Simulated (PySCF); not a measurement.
**As2: single-point calculation**

As2, computed with CCSD(T)/cc-pVDZ, RHF (PySCF 2.14.0).

The geometry comes from this level: GFN2-xTB.

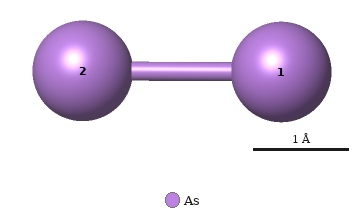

The input geometry (ball-and-stick view, seen on its broad side; atoms are numbered from 1 in the order of the input).

**Input (input.py)**
```python
from pyscf import gto, scf, cc

system = gto.M(
    atom='geometry.xyz',
    basis='cc-pvdz',
    spin=0,
    max_memory=40,
    verbose=4,
)

myscf = scf.RHF(system)
myscf.max_cycle = 60
myscf.conv_tol = 1e-08
myscf.direct_scf_tol = 1e-13
myscf.kernel()

mycc = cc.CCSD(myscf, frozen=18)
mycc.kernel()
e_t = mycc.ccsd_t()
e_tot = mycc.e_tot + e_t
print(f'total energy: {e_tot:.8f} hartree')
```

**File geometry.xyz**
```
2

As     0.000000     0.000000     0.000000
As     0.000000     0.000000     2.093970
```

Command:
```bash
OMP_NUM_THREADS=1 python input.py
```

**Log**
```
PySCF version 2.14.0

[INPUT] num. atoms = 2
[INPUT] num. electrons = 66
[INPUT] charge = 0
[INPUT] spin (= nelec alpha-beta = 2S) = 0
[INPUT] symmetry False subgroup None
[INPUT] Mole.unit = angstrom
[INPUT] Symbol           X                Y                Z      unit          X                Y                Z       unit  Magmom
[INPUT]  1 As     0.000000000000   0.000000000000   0.000000000000 AA    0.000000000000   0.000000000000   0.000000000000 Bohr   0.0
[INPUT]  2 As     0.000000000000   0.000000000000   2.093970000000 AA    0.000000000000   0.000000000000   3.957029813056 Bohr   0.0

nuclear repulsion = 275.206417805355
number of shells = 12
number of NR pGTOs = 154
number of NR cGTOs = 54
basis = cc-pvdz
ecp = {}

******** <class 'pyscf.scf.hf.RHF'> ********
method = RHF
initial guess = minao
damping factor = 0
level_shift factor = 0
DIIS = <class 'pyscf.scf.diis.CDIIS'>
diis_start_cycle = 1
diis_space = 8
diis_damp = 0
SCF conv_tol = 1e-08
SCF conv_tol_grad = None
SCF max_cycles = 60
direct_scf = True
direct_scf_tol = 1e-13
Set gradient conv threshold to 0.0001
Initial guess from minao.
init E= -4466.95126987328
  HOMO = -0.279787410248837  LUMO = -0.075110932559606  gap/eV = 5.56953
cycle= 1 E= -4468.34163574405  delta_E= -1.39  |g|= 0.0973  |ddm|= 1.51
  HOMO = -0.34417896904312  LUMO = 0.00916374513850009  gap/eV = 9.61494
cycle= 2 E= -4468.34698085989  delta_E= -0.00535  |g|= 0.0307  |ddm|= 0.148
  HOMO = -0.336448125952771  LUMO = 0.016637183202784  gap/eV = 9.60794
cycle= 3 E= -4468.3475519711  delta_E= -0.000571  |g|= 0.00802  |ddm|= 0.0617
  HOMO = -0.339367986618085  LUMO = 0.0150430126118163  gap/eV = 9.64401
cycle= 4 E= -4468.34758267857  delta_E= -3.07e-05  |g|= 0.000735  |ddm|= 0.0123
  HOMO = -0.339413570900648  LUMO = 0.0150462311365714  gap/eV = 9.64534
cycle= 5 E= -4468.34758305622  delta_E= -3.78e-07  |g|= 0.000113  |ddm|= 0.00188
  HOMO = -0.339429051730155  LUMO = 0.0150363435484037  gap/eV = 9.64549
cycle= 6 E= -4468.34758306398  delta_E= -7.76e-09  |g|= 2.24e-05  |ddm|= 0.000348
  HOMO = -0.339431068831655  LUMO = 0.0150376095863692  gap/eV = 9.64558
Extra cycle  E= -4468.34758306435  delta_E= -3.67e-10  |g|= 7.79e-06  |ddm|= 5.68e-05
converged SCF energy = -4468.34758306435

******** <class 'pyscf.cc.ccsd.CCSD'> ********
CC2 = 0
CCSD nocc = 15, nmo = 36
frozen orbitals 18
max_cycle = 50
direct = 0
conv_tol = 1e-07
conv_tol_normt = 1e-05
diis_space = 6
diis_start_cycle = 0
diis_start_energy_diff = 1e+09
Init t2, MP2 energy = -4468.59091746062  E_corr(MP2) -0.243334396266289
Init E_corr(CCSD) = -0.243334396303811
cycle = 1  E_corr(CCSD) = -0.240158387599901  dE = 0.0031760087  norm(t1,t2) = 0.0624362
cycle = 2  E_corr(CCSD) = -0.251513664084139  dE = -0.0113552765  norm(t1,t2) = 0.0304479
cycle = 3  E_corr(CCSD) = -0.25192641348354  dE = -0.000412749399  norm(t1,t2) = 0.0120259
cycle = 4  E_corr(CCSD) = -0.253963616167837  dE = -0.00203720268  norm(t1,t2) = 0.00712232
cycle = 5  E_corr(CCSD) = -0.253879329944468  dE = 8.42862234e-05  norm(t1,t2) = 0.00166401
cycle = 6  E_corr(CCSD) = -0.253881073111263  dE = -1.74316679e-06  norm(t1,t2) = 0.000330345
cycle = 7  E_corr(CCSD) = -0.253908625786631  dE = -2.75526754e-05  norm(t1,t2) = 0.000116267
cycle = 8  E_corr(CCSD) = -0.253907470494627  dE = 1.155292e-06  norm(t1,t2) = 2.1229e-05
cycle = 9  E_corr(CCSD) = -0.253907078186023  dE = 3.92308604e-07  norm(t1,t2) = 6.59366e-06
cycle = 10  E_corr(CCSD) = -0.253907347973409  dE = -2.69787387e-07  norm(t1,t2) = 1.4482e-06
cycle = 11  E_corr(CCSD) = -0.253907308115053  dE = 3.98583559e-08  norm(t1,t2) = 4.82315e-07
CCSD converged
E(CCSD) = -4468.601490372465  E_corr = -0.2539073081150532
CCSD(T) correction = -0.0147222765081139
total energy: -4468.61621265 hartree
```

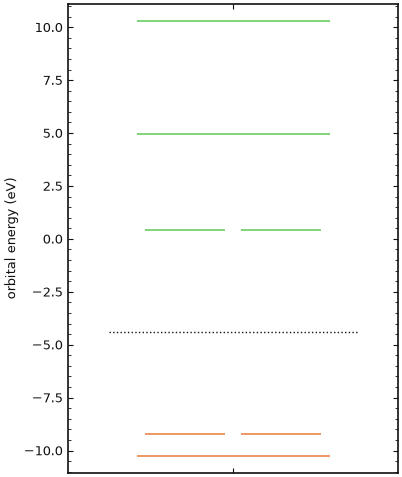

Orbital energies near the frontier (SCF reference); the dotted line parts filled from empty levels, and levels within 0.02 eV of each other stand side by side. Highest filled −9.24 eV, lowest empty 0.41 eV, 9.65 eV apart.

**Key numbers**

- outcome: converged
- total energy: −4468.616213 hartree
- SCF energy: −4468.347583 hartree
- correlation energy: −0.268630 hartree
- (T) correction: −0.014722 hartree
- basis functions: 54
- T1 diagnostic: 0.010
- HOMO of the SCF reference: −9.24 eV
- LUMO of the SCF reference: 0.41 eV
- hardware: 1 thread of Arm Neoverse V1, 24 GiB of memory available, shared host
- wall time: 11 s
- peak memory: 0.16 GiB
